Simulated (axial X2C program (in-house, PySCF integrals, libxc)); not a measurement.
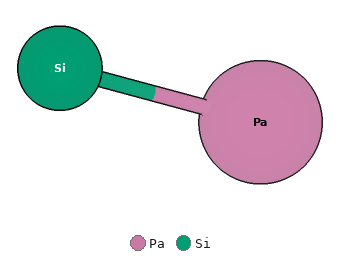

**Figure 1.** The molecule at the reference distance of 2.714 Å.

## Run report: PaSi, relativistic diatomic calculation

System: PaSi, single determinant with Ω = 5/2.
Method: PBE0, two-component X2C with atomic mean-field Coulomb and Gaunt terms, Pa dyall-cv3z, Si dyall-v3z (cores contracted) (axial X2C program (in-house, PySCF integrals, libxc)).

Input:
```
{"zs": [91, 14], "q": 0, "bas": ["dyall-cv3z", "dyall-v3z"], "levels": ["PBE0", "HF", "TPSS", "r2SCAN", "TPSSh"], "cc": true, "r0": 2.85, "thr": -2.0, "nmax": 140}
```

The line is the task of a batch: nuclear charges, charge, bases, the levels to run, a first guess of the distance and further settings. This report covers PBE0 with spin-orbit coupling. The log is that of the reference distance 2.714 Å, started from orbitals converged before.

Hardware: 2 CPU threads, shared host.

The run was one of a batch that the task file lists, launched with:
```bash
python <driver script> task.json out
```

Log:
```
two-component X2C + atomic mean field  PBE0
basis functions 266  fitting functions 1240  grid points 5082
iter        total energy     max residual
   1     -27531.595365416     6.85e-06
   2     -27531.595365422     6.89e-06
   3     -27531.595365426     5.94e-06
   4     -27531.595365430     4.25e-06
   5     -27531.595365433     3.04e-06
   6     -27531.595365436     1.91e-06
   7     -27531.595365436     1.31e-06
converged
one-electron -37843.13843108  Coulomb 10589.46616677  exact exchange -122.24653553  xc functional -374.68965823  nuclear repulsion 248.40521986  atomic mean-field constant -29.39212723
```

The points of the curve:

```csv
R (Å),E (hartree),"dipole (D; origin at the first atom, positive when the second is positive)",highest filled (eV),lowest empty (eV)
2.361,−27531.586073,−3.40,−4.75,−2.92
2.470,–,–,−4.61,−2.81
2.551,−27531.589697,−3.90,−4.56,−2.69
2.633,−27531.593759,−4.05,−4.63,−2.55
2.714,−27531.595365,−4.16,−4.63,−2.45
2.809,−27531.594622,−4.23,−4.62,−2.35
2.904,−27531.591770,−4.21,−4.63,−2.34
3.026,−27531.586063,−4.11,−4.65,−2.41
3.175,−27531.577384,−3.99,−4.71,−2.52
3.393,−27531.563642,−4.08,−4.77,−2.67
3.691,−27531.545159,−4.65,−4.76,−2.85
4.071,−27531.524718,−5.60,−4.54,−3.02
```

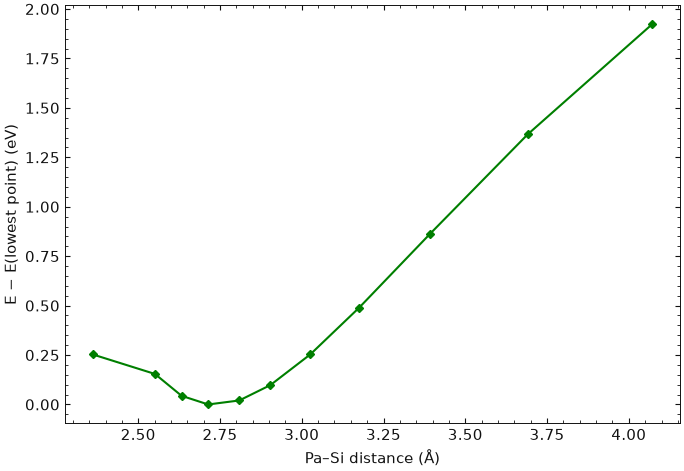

**Figure 2.** Energy at 11 bond lengths, for one set of occupations held fixed; the line joins the points. A polynomial of degree 6 through 8 points gives rₑ = 2.732 Å, ωₑ = 300.0 cm⁻¹, ωₑxₑ = 1.7 cm⁻¹ and Bₑ = 0.09049 cm⁻¹. The minimum lies 2.90 eV below Pa + Si, each computed as one determinant at the same level. 1 further points did not converge.

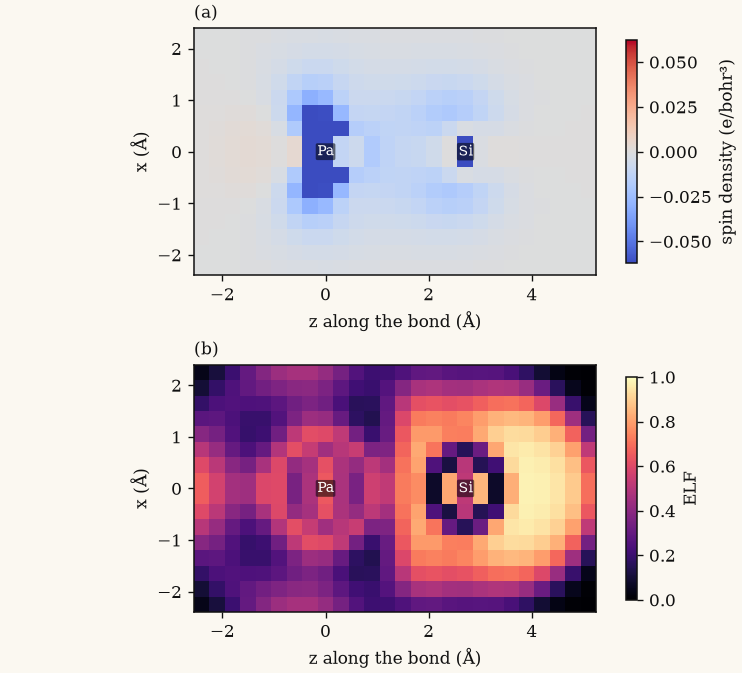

**Figure 3.** (a) spin density; (b) electron localisation function, in a plane that holds the axis, at 2.71 Å, on points 0.3 Å apart (one half computed, the other mirrored); the structure near the nuclei is finer than these points.

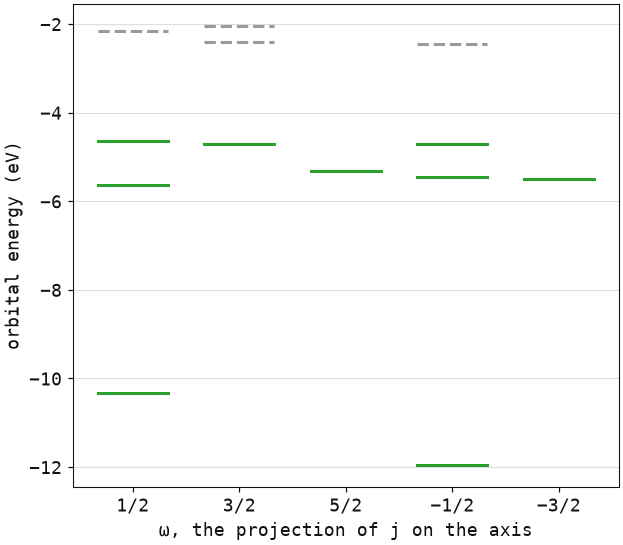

**Figure 4.** Orbital energies near the frontier at 2.71 Å, filled (solid) and empty (dashed). The highest filled spinor (1/2; 52 % Si p, 24 % Pa s) lies at −4.63 eV, the lowest empty one (−1/2; 46 % Si p, 42 % Pa d) at −2.45 eV.

Key numbers:

| quantity | value |
| --- | --- |
| outcome | converged |
| bond length rₑ | 2.732 Å |
| ωₑ | 300.0 cm⁻¹ |
| energy at the minimum | −27531.59543 hartree |
| depth below the fragments | 2.90 eV |
| wall time | 36 s (CPU time 72 s) |

Remarks:

Caveats: some points did not converge.
